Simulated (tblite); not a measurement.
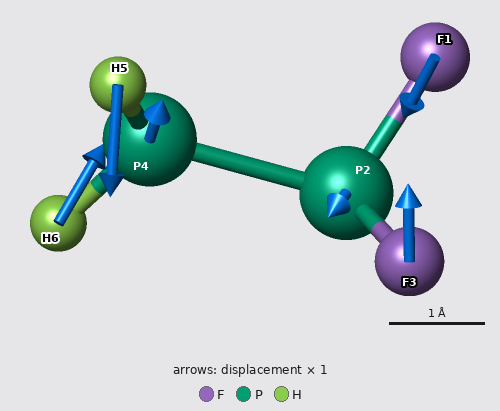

This is a relaxation of P2H2F2. The starting structure is drawn; blue arrows show the displacements, at their true length. The two geometries are superimposed by the best rigid fit.

The picture is a ball-and-stick view, seen at a tilt.

All numbers below come from tblite 0.8.0, GFN2-xTB geometry optimisation, gas phase. 

**Which element moves most?**

Hydrogen: up to 1.20 Å, against 0.88 Å for fluorine.

**Describe the change and its energy.**

The largest move after the best rigid fit is that of H5, 1.20 Å. Largest moves by element: H 1.20 Å, F 0.88 Å, P 0.60 Å. Some distances before and after: F1–P2 1.731 → 1.621 Å, P2–F3 1.723 → 1.621 Å, P4–H5 1.444 → 1.397 Å, P4–H6 1.422 → 1.397 Å. Bond angles that change, for instance: P2–P4–H5 116.2° → 89.8°, H5–P4–H6 115.7° → 92.3°, F3–P2–P4 112.1° → 97.5°. Over 58 geometry steps the energy falls by 43.8 kcal/mol.
